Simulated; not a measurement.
**Molecular dynamics of CH₁₀BNSi₂ (part 3 of 4)**

Continued. System: CH₁₀BNSi₂. Method: UKS PBE-D4/STO-3G. It belongs to a series of runs on one base structure; here: dynamics from the start.

Geometry of the input (Å):
```
C  -1.9131  -0.0364  -0.8649
Si -0.0608  -0.0751  -0.4766
Si 0.4821  -2.1213  0.3173
B  0.4473  1.3298  0.7964
N  1.5500  2.1447  0.5698
H  -2.1945  -0.8317  -1.5758
H  -2.5161  -0.1754  0.0480
H  -2.2072  0.9281  -1.3121
H  0.6478  0.1030  -1.7427
H  0.1036  -3.1819  -0.6063
H  -0.1739  -2.4032  1.5860
H  1.9161  -2.2421  0.5415
H  -0.1436  1.5165  1.8002
H  1.8727  2.8984  1.2259
H  2.1677  2.0958  -0.2773
```

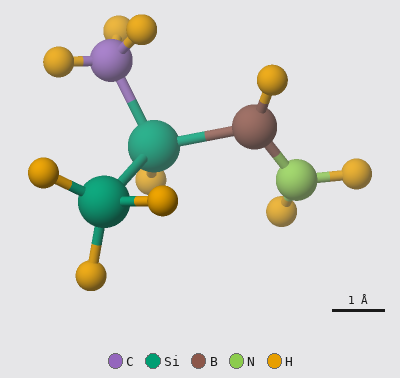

**Figure 1.** The geometry at step 65 of the log (ball-and-stick view, seen at a tilt).

### Trajectory as extended XYZ, continued
```
15
Properties=species:S:1:pos:R:3:forces:R:3 step=25 time_fs=6.2 energy=-18884.88078 temperature=1050.8
C    -1.7800   -0.0654   -0.8631   -3.9240   0.6936   0.8410
Si   -0.0740   -0.0608   -0.5479    5.3880   0.1674   2.1584
Si    0.4681   -2.1048    0.3204   -0.1733  -0.3250   0.1169
B     0.3683    1.3400    0.8191   -1.2829   0.7106   1.1547
N     1.5588    2.0730    0.6992    0.3268   1.8453   1.1021
H    -2.0638   -0.8500   -1.5150   -0.7758  -1.8162  -0.6709
H    -2.4610   -0.0383    0.0693    1.1413   0.0206  -1.6810
H    -1.9292    0.7871   -1.4883   -1.0520   1.6204  -0.3730
H     0.8162    0.3330   -1.6842   -0.8038  -0.5453   0.1224
H    -0.2722   -3.2760   -0.2792    0.7387   0.9236   0.1967
H    -0.0004   -2.1122    1.7392    0.6005  -0.0311  -0.6980
H     1.9472   -2.2919    0.2099   -0.8853  -0.1940   0.2815
H    -0.4386    1.6647    1.6563    0.6898  -0.5613  -0.1150
H     2.0345    2.9956    1.2018   -1.9098  -2.8499  -1.4159
H     1.8269    1.9608   -0.2843    1.9218   0.3414  -1.0200
15
Properties=species:S:1:pos:R:3:forces:R:3 step=30 time_fs=7.5 energy=-18884.67582 temperature=942.8
C    -1.7641   -0.0687   -0.8720   -4.0931   0.5569   1.6670
Si   -0.0687   -0.0568   -0.5595    5.3547  -0.0242   3.0517
Si    0.4649   -2.1020    0.3214   -0.7214  -0.3324  -0.6504
B     0.3497    1.3455    0.8267   -1.5028   0.6697   1.2122
N     1.5571    2.0572    0.7209   -0.0128   1.8760   1.7157
H    -2.0566   -0.8687   -1.4778   -0.9259  -2.2779  -1.0819
H    -2.4481   -0.0192    0.0604    1.2365   0.0651  -1.7180
H    -1.8998    0.7558   -1.5081   -1.2830   2.2250  -0.9483
H     0.8160    0.3530   -1.6505   -0.4056  -0.3989  -0.4780
H    -0.3351   -3.2836   -0.2229    0.9457   1.1788   0.2617
H     0.0664   -2.0530    1.7258    0.3853  -0.0950   0.0016
H     1.9073   -2.3045    0.1499   -0.2628  -0.3189   0.2794
H    -0.4889    1.6815    1.6457    0.9360  -0.6173  -0.2799
H     2.0281    2.9872    1.1865   -1.8429  -2.6640  -1.0859
H     1.8032    1.9500   -0.2513    2.1922   0.1571  -1.9469
15
Properties=species:S:1:pos:R:3:forces:R:3 step=35 time_fs=8.8 energy=-18884.93294 temperature=1060.9
C    -1.7528   -0.0712   -0.8788   -4.2354   0.1953  -0.1993
Si   -0.0607   -0.0530   -0.5689    4.9727  -0.1520   3.7658
Si    0.4606   -2.0991    0.3218   -1.2312  -0.0670  -1.0817
B     0.3300    1.3521    0.8361   -1.2312   0.4700   0.8087
N     1.5559    2.0436    0.7441   -0.6089   0.3726  -0.0804
H    -2.0658   -0.9190   -1.4559   -0.5181  -1.1298  -0.4667
H    -2.4163    0.0016    0.0293    0.6885   0.1206  -0.8920
H    -1.8943    0.7574   -1.5379   -1.1874   1.3773  -0.5875
H     0.8131    0.3672   -1.6257    0.0291  -0.2211  -1.0260
H    -0.3852   -3.2714   -0.1616    0.9511   1.1320   0.1990
H     0.1380   -1.9918    1.7167    0.2307  -0.1321   0.5948
H     1.8621   -2.3183    0.0952    0.4690  -0.4767   0.1918
H    -0.5257    1.6857    1.6311    0.9174  -0.5157  -0.1632
H     1.9966    2.9375    1.1604   -1.0644  -1.0449  -0.0719
H     1.8112    1.9432   -0.2440    1.8182   0.0713  -0.9912
15
Properties=species:S:1:pos:R:3:forces:R:3 step=40 time_fs=10.0 energy=-18885.00692 temperature=1073.9
C    -1.7463   -0.0738   -0.8858   -3.9614  -0.0192  -3.1068
Si   -0.0496   -0.0496   -0.5756    4.3390  -0.1728   4.0963
Si    0.4559   -2.0963    0.3221   -1.3799   0.4531  -1.0893
B     0.3092    1.3590    0.8454   -0.4579   0.1360   0.0197
N     1.5543    2.0307    0.7668   -1.7974  -2.8427  -3.1658
H    -2.0820   -0.9837   -1.4380    0.0151   0.4398   0.2565
H    -2.3755    0.0250   -0.0082   -0.2918   0.2214   0.4860
H    -1.9083    0.7794   -1.5771   -0.8652  -0.1347   0.2931
H     0.8129    0.3743   -1.6168    0.3426  -0.0868  -1.3432
H    -0.4197   -3.2401   -0.0976    0.7065   0.7736   0.0404
H     0.2116   -1.9314    1.7150    0.1733  -0.1657   0.9036
H     1.8234   -2.3359    0.0413    0.9924  -0.6142   0.0771
H    -0.5488    1.6787    1.6107    0.5859  -0.2665   0.2263
H     1.9494    2.8721    1.1365    0.4881   2.2744   1.6060
H     1.8452    1.9384   -0.2492    1.1107   0.0044   0.7001
15
Properties=species:S:1:pos:R:3:forces:R:3 step=45 time_fs=11.2 energy=-18884.86251 temperature=973.8
C    -1.7451   -0.0771   -0.8972   -3.3861  -0.1236  -4.9323
Si   -0.0361   -0.0464   -0.5798    3.5927  -0.0536   3.9607
Si    0.4506   -2.0932    0.3221   -0.9607   1.1659  -0.5537
B     0.2887    1.3663    0.8547    0.4144  -0.2882  -0.8644
N     1.5510    2.0154    0.7857   -2.4185  -4.9447  -4.9176
H    -2.0982   -1.0405   -1.4158    0.3437   1.4862   0.5733
H    -2.3411    0.0488   -0.0333   -1.0506   0.3240   1.5585
H    -1.9346    0.8001   -1.6124   -0.5251  -1.2512   0.9227
H     0.8171    0.3797   -1.6254    0.4229  -0.0648  -1.3192
H    -0.4419   -3.1978   -0.0352    0.2291   0.1767  -0.1521
H     0.2865   -1.8738    1.7282    0.1957  -0.2582   0.6633
H     1.7968   -2.3599   -0.0108    1.0976  -0.6773   0.0086
H    -0.5656    1.6667    1.5954    0.1466   0.0199   0.6583
H     1.9075    2.8387    1.1322    1.4478   4.6162   2.6962
H     1.8978    1.9339   -0.2414    0.4507  -0.1272   1.6976
15
Properties=species:S:1:pos:R:3:forces:R:3 step=50 time_fs=12.5 energy=-18885.15858 temperature=1130.4
C    -1.7492   -0.0800   -0.9138   -3.0001  -0.0569  -4.7711
Si   -0.0210   -0.0434   -0.5821    2.8430   0.1942   3.3703
Si    0.4450   -2.0898    0.3220    0.1686   1.9062   0.2400
B     0.2683    1.3734    0.8625    1.0913  -0.7064  -1.6002
N     1.5455    1.9954    0.7996   -1.1147  -2.1306  -3.6169
H    -2.1099   -1.0749   -1.3884    0.4134   1.8346   0.5510
H    -2.3184    0.0772   -0.0351   -1.0551   0.2614   1.5339
H    -1.9726    0.8026   -1.6374   -0.2379  -1.6894   1.0943
H     0.8281    0.3844   -1.6487    0.2641  -0.1640  -0.9643
H    -0.4579   -3.1535    0.0252   -0.4066  -0.5370  -0.3265
H     0.3621   -1.8216    1.7533    0.2052  -0.4249   0.0136
H     1.7865   -2.3964   -0.0612    0.6455  -0.5970   0.0760
H    -0.5814    1.6534    1.5903   -0.2017   0.2469   0.9558
H     1.8867    2.8668    1.1665    0.3875   2.1428   1.6508
H     1.9596    1.9296   -0.2101   -0.0024  -0.2798   1.7932
15
Properties=species:S:1:pos:R:3:forces:R:3 step=55 time_fs=13.8 energy=-18885.42818 temperature=1281.5
C    -1.7572   -0.0829   -0.9359   -2.8053   0.3678  -2.5682
Si   -0.0047   -0.0405   -0.5827    2.1001   0.4820   2.4503
Si    0.4396   -2.0856    0.3227    1.5850   2.4249   0.8787
B     0.2498    1.3794    0.8677    1.4247  -1.0186  -1.9914
N     1.5389    1.9723    0.8102    0.0596   1.8275  -0.9787
H    -2.1171   -1.0813   -1.3552    0.2265   1.4068   0.2492
H    -2.3095    0.1135   -0.0150   -0.3486  -0.0764   0.3307
H    -2.0169    0.7802   -1.6479   -0.0727  -1.4352   0.7489
H     0.8410    0.3866   -1.6859   -0.0310  -0.3294  -0.3851
H    -0.4761   -3.1137    0.0817   -1.0085  -1.1332  -0.4057
H     0.4401   -1.7734    1.7806    0.1414  -0.6257  -0.6886
H     1.7841   -2.4464   -0.1116   -0.0739  -0.3908   0.2571
H    -0.5985    1.6413    1.5976   -0.2820   0.3576   0.9682
H     1.8742    2.9273    1.2235   -0.8151  -1.4316   0.0571
H     2.0211    1.9224   -0.1519   -0.1002  -0.4258   1.0776
15
Properties=species:S:1:pos:R:3:forces:R:3 step=60 time_fs=15.0 energy=-18885.37969 temperature=1269.5
C    -1.7682   -0.0863   -0.9605   -2.0750   1.0475   0.4444
Si    0.0133   -0.0376   -0.5826    1.2233   0.7190   1.4677
Si    0.4356   -2.0801    0.3249    2.4978   2.2648   1.0768
B     0.2325    1.3840    0.8693    1.4596  -1.1411  -1.9213
N     1.5330    1.9510    0.8192   -0.0678   3.9063   1.3488
H    -2.1202   -1.0673   -1.3186   -0.2003   0.2130  -0.2531
H    -2.3049    0.1479    0.0116    0.3329  -0.4919  -0.9911
H    -2.0644    0.7395   -1.6459   -0.1005  -0.5957  -0.0473
H     0.8515    0.3867   -1.7265   -0.2751  -0.4672   0.1726
H    -0.5092   -3.0882    0.1311   -1.1346  -1.1576  -0.3237
H     0.5165   -1.7329    1.7978    0.0263  -0.7874  -1.1436
H     1.7795   -2.5056   -0.1594   -0.7290  -0.1263   0.4710
H    -0.6199    1.6331    1.6196    0.0255   0.3336   0.5922
H     1.8515    2.9682    1.2823   -1.1585  -3.1925  -0.8483
H     2.0803    1.9087   -0.0770    0.1754  -0.5245  -0.0449
15
Properties=species:S:1:pos:R:3:forces:R:3 step=65 time_fs=16.2 energy=-18885.25655 temperature=1227.0
C    -1.7820   -0.0890   -0.9848   -0.6399   1.6334   2.9989
Si    0.0323   -0.0341   -0.5818    0.2453   0.8744   0.5272
Si    0.4328   -2.0725    0.3283    2.6258   1.4135   0.9243
B     0.2165    1.3869    0.8675    1.4126  -1.1755  -1.6131
N     1.5273    1.9337    0.8296   -0.8153   4.5145   2.7676
H    -2.1259   -1.0479   -1.2864   -0.7019  -1.3496  -0.7322
H    -2.2923    0.1711    0.0252    0.5631  -0.7262  -1.6816
H    -2.1132    0.6930   -1.6444   -0.3191   0.5321  -1.0191
H     0.8582    0.3820   -1.7651   -0.4181  -0.5488   0.6259
H    -0.5565   -3.0797    0.1766   -0.6918  -0.5935  -0.1545
H     0.5939   -1.7061    1.7995   -0.1081  -0.8558  -1.2807
H     1.7654   -2.5668   -0.1992   -1.1550   0.1333   0.6309
H    -0.6407    1.6282    1.6486    0.4755   0.2635   0.0455
H     1.8108    2.9622    1.3291   -0.9834  -3.5169  -1.1373
H     2.1438    1.8880    0.0033    0.5104  -0.5985  -0.9017
15
Properties=species:S:1:pos:R:3:forces:R:3 step=70 time_fs=17.5 energy=-18885.33387 temperature=1279.7
C    -1.7968   -0.0891   -1.0062    0.5707   1.4994   4.0308
Si    0.0519   -0.0303   -0.5808   -0.7919   0.9093  -0.1840
Si    0.4320   -2.0637    0.3327    2.0915   0.2706   0.5967
B     0.2016    1.3879    0.8638    1.4284  -1.2043  -1.3153
N     1.5201    1.9213    0.8422   -1.3003   3.8647   2.6808
H    -2.1415   -1.0478   -1.2637   -0.8178  -1.9329  -0.8220
H    -2.2735    0.1835    0.0171    0.4277  -0.7188  -1.7066
H    -2.1648    0.6569   -1.6589   -0.4439   1.1670  -1.5508
H     0.8597    0.3686   -1.7928   -0.4012  -0.5359   0.8543
H    -0.6121   -3.0830    0.2184    0.0612   0.2372   0.0039
H     0.6721   -1.6938    1.7849   -0.2195  -0.8285  -1.1220
H     1.7337   -2.6263   -0.2295   -1.2599   0.3220   0.6787
H    -0.6569    1.6294    1.6741    0.8238   0.1983  -0.4312
H     1.7569    2.9032    1.3599   -0.5083  -2.6276  -0.8309
H     2.2098    1.8606    0.0755    0.3395  -0.6205  -0.8823
15
Properties=species:S:1:pos:R:3:forces:R:3 step=75 time_fs=18.8 energy=-18885.51016 temperature=1364.5
C    -1.8110   -0.0865   -1.0225    1.0112   0.5414   2.9703
Si    0.0713   -0.0263   -0.5798   -1.8187   0.8302  -0.5982
Si    0.4322   -2.0548    0.3373    1.2806  -0.7135   0.1319
B     0.1882    1.3882    0.8582    1.6039  -1.2921  -1.1688
N     1.5113    1.9124    0.8570   -1.2309   1.3501   0.7112
H    -2.1662   -1.0732   -1.2526   -0.3895  -1.0048  -0.5365
H    -2.2459    0.1845   -0.0137   -0.0860  -0.4352  -0.9389
H    -2.2199    0.6375   -1.6938   -0.1523   0.8512  -1.2074
H     0.8516    0.3477   -1.8073   -0.2100  -0.4328   0.8173
H    -0.6676   -3.0852    0.2613    0.7449   0.9384   0.0910
H     0.7498   -1.6945    1.7515   -0.2556  -0.6999  -0.6320
H     1.6847   -2.6784   -0.2518   -1.0941   0.3928   0.5998
H    -0.6596    1.6326    1.6918    0.9108   0.1799  -0.6893
H     1.6980    2.8039    1.3808    0.3141  -0.0329   0.4813
H     2.2794    1.8231    0.1354   -0.6283  -0.4729  -0.0317
15
Properties=species:S:1:pos:R:3:forces:R:3 step=80 time_fs=20.0 energy=-18885.30187 temperature=1287.1
C    -1.8239   -0.0820   -1.0355    0.9984  -0.6826   0.4725
Si    0.0896   -0.0224   -0.5789   -2.7363   0.6563  -0.8280
Si    0.4328   -2.0468    0.3420    0.3818  -1.3238  -0.3491
B     0.1779    1.3869    0.8501    1.8767  -1.3788  -1.1666
N     1.5012    1.9039    0.8727   -1.0442  -2.1221  -2.0302
H    -2.1957   -1.1108   -1.2532    0.2463   0.4682  -0.1846
H    -2.2206    0.1746   -0.0576   -0.8483   0.0867   0.5365
H    -2.2793    0.6287   -1.7435    0.4919   0.0343  -0.2577
H     0.8415    0.3195   -1.8138    0.0512  -0.2836   0.6266
H    -0.7120   -3.0764    0.3063    1.1558   1.3506   0.1158
H     0.8231   -1.7066    1.7090   -0.1805  -0.4997   0.0644
H     1.6187   -2.7255   -0.2672   -0.6905   0.3279   0.3850
H    -0.6475    1.6374    1.6973    0.7286   0.1969  -0.7051
H     1.6450    2.7065    1.4129    1.1867   3.3578   2.6314
H     2.3411    1.7799    0.1973   -1.6177  -0.1880   0.6891
15
Properties=species:S:1:pos:R:3:forces:R:3 step=85 time_fs=21.2 energy=-18885.07875 temperature=1169.7
C    -1.8357   -0.0782   -1.0467    0.9684  -1.5497  -1.8313
Si    0.1070   -0.0177   -0.5786   -3.5994   0.3823  -0.8061
Si    0.4333   -2.0395    0.3463   -0.4914  -1.4356  -0.6175
B     0.1703    1.3843    0.8400    2.1612  -1.3876  -1.2463
N     1.4906    1.8934    0.8863   -0.6664  -2.2702  -2.2793
H    -2.2214   -1.1420   -1.2562    0.7106   1.4547   0.0348
H    -2.2116    0.1651   -0.0942   -1.4732   0.5784   1.9018
H    -2.3335    0.6179   -1.7962    1.1147  -0.6044   0.6591
H     0.8320    0.2892   -1.8113    0.3744  -0.1051   0.2544
H    -0.7416   -3.0487    0.3517    1.2657   1.4683   0.1174
H     0.8952   -1.7274    1.6686   -0.0450  -0.2972   0.7066
H     1.5395   -2.7667   -0.2766   -0.0859   0.0843   0.0139
H    -0.6256    1.6469    1.6921    0.3604   0.2191  -0.5441
H     1.6092    2.6552    1.4842    1.3577   3.3688   2.8128
H     2.3795    1.7317    0.2694   -1.9517   0.0939   0.8238
15
Properties=species:S:1:pos:R:3:forces:R:3 step=90 time_fs=22.5 energy=-18885.14963 temperature=1237.4
C    -1.8467   -0.0764   -1.0608    0.8154  -1.6452  -1.9671
Si    0.1232   -0.0129   -0.5793   -4.3716   0.0653  -0.6456
Si    0.4333   -2.0329    0.3500   -0.9351  -1.0904  -0.4247
B     0.1658    1.3795    0.8280    2.3639  -1.2711  -1.2745
N     1.4803    1.8813    0.8980   -0.5717   0.8033   0.7318
H    -2.2372   -1.1511   -1.2578    0.8722   1.6241   0.0843
H    -2.2228    0.1655   -0.1028   -1.4081   0.6399   1.6750
H    -2.3715    0.5979   -1.8389    1.4265  -0.7543   1.1110
H     0.8270    0.2604   -1.8034    0.7094   0.0659  -0.2154
H    -0.7567   -2.9970    0.3988    1.0553   1.2955   0.1195
H     0.9644   -1.7518    1.6447    0.0111  -0.1890   0.8955
H     1.4576   -2.8087   -0.2867    0.4709  -0.2206  -0.3801
H    -0.6009    1.6600    1.6787   -0.0864   0.2262  -0.3127
H     1.5923    2.6496    1.5965    0.9762   0.2619   0.2294
H     2.3856    1.6822    0.3513   -1.3281   0.1883   0.3736
15
Properties=species:S:1:pos:R:3:forces:R:3 step=95 time_fs=23.8 energy=-18885.09071 temperature=1183.3
C    -1.8574   -0.0756   -1.0773    0.6289  -1.1092  -0.0807
Si    0.1369   -0.0085   -0.5804   -4.9464  -0.2176  -0.5752
Si    0.4330   -2.0264    0.3534   -0.6359  -0.5281   0.0945
B     0.1646    1.3730    0.8149    2.4270  -1.0845  -1.2095
N     1.4699    1.8700    0.9102   -1.0402   3.1095   3.6093
H    -2.2406   -1.1377   -1.2599    0.7675   1.0864   0.0357
H    -2.2558    0.1770   -0.0863   -0.7121   0.2913   0.0553
H    -2.3916    0.5665   -1.8633    1.3736  -0.4188   0.9793
H     0.8314    0.2335   -1.7975    0.9351   0.1853  -0.5672
H    -0.7585   -2.9281    0.4476    0.5372   0.8881   0.1546
H     1.0343   -1.7760    1.6370   -0.1078  -0.1765   0.5921
H     1.3827   -2.8518   -0.3026    0.7536  -0.4120  -0.6420
H    -0.5783    1.6726    1.6594   -0.5433   0.2347  -0.0773
H     1.5874    2.6491    1.7147    0.6131  -1.8578  -2.0199
H     2.3736    1.6347    0.4407   -0.0503   0.0093  -0.3489
15
Properties=species:S:1:pos:R:3:forces:R:3 step=100 time_fs=25.0 energy=-18884.92390 temperature=1131.0
C    -1.8680   -0.0757   -1.0942    0.9799  -0.2105   2.2317
Si    0.1478   -0.0047   -0.5816   -5.1884  -0.4115  -0.8657
Si    0.4328   -2.0202    0.3559    0.4035  -0.0386   0.5989
B     0.1658    1.3657    0.7998    2.1789  -0.8103  -0.9129
N     1.4578    1.8622    0.9269   -1.0821   3.9373   4.9061
H    -2.2318   -1.1081   -1.2613    0.3982  -0.1377  -0.0925
H    -2.2999    0.1954   -0.0686    0.0277  -0.0917  -1.4420
H    -2.3917    0.5291   -1.8745    0.9742   0.2727   0.3286
H     0.8508    0.2105   -1.8000    0.9058   0.2141  -0.5424
H    -0.7525   -2.8492    0.4980   -0.2469   0.3158   0.2397
H     1.1015   -1.8043    1.6407   -0.3595  -0.1852   0.0250
H     1.3198   -2.8983   -0.3251    0.6826  -0.3518  -0.6695
H    -0.5651    1.6867    1.6371   -0.8480   0.1989   0.0011
H     1.5919    2.6234    1.8094    0.3016  -2.4845  -3.0357
H     2.3612    1.5844    0.5258    0.8724  -0.2171  -0.7705
```

The PBE-D4/STO-3G dynamics run behind this (15 atoms in its input) took 6.2 min of wall time on one thread of Intel Xeon 6975P-C (Granite Rapids). Launch command: `dft run input.yaml --threads 1 --pin off --max-ram 2048MiB --backend cpu --events-out ev --progress --plain --runs-dir out`. The host was shared, and the program was a development build.
